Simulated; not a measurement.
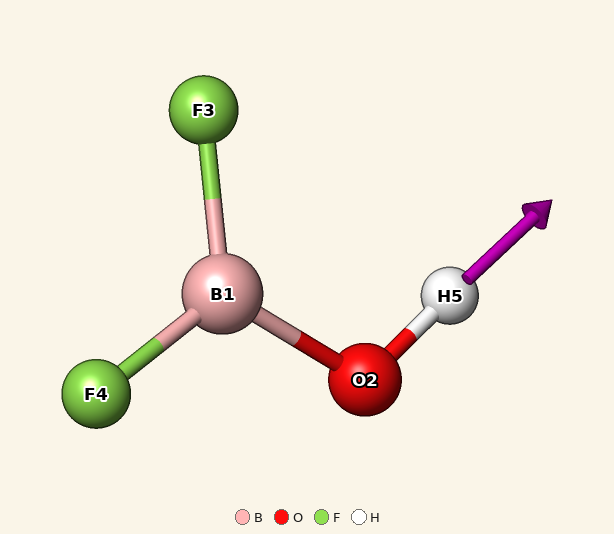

The arrows show one normal mode. Harmonic vibrations computed with RKS PBE0-D4/def2-TZVP at a stationary point of the same level.

**What kind of motion is it?**

Mostly O–H stretching.

**At what wavenumber does it lie?**

3903 cm⁻¹; it is mode 9 of 9 counted from the lowest.

Run time: the PBE0-D4/def2-TZVP vibrational analysis behind this (5 atoms in its input) took 29 s of wall time on 4 threads of Arm Neoverse N1. The host was shared, so the time is rough. The program was a development build.
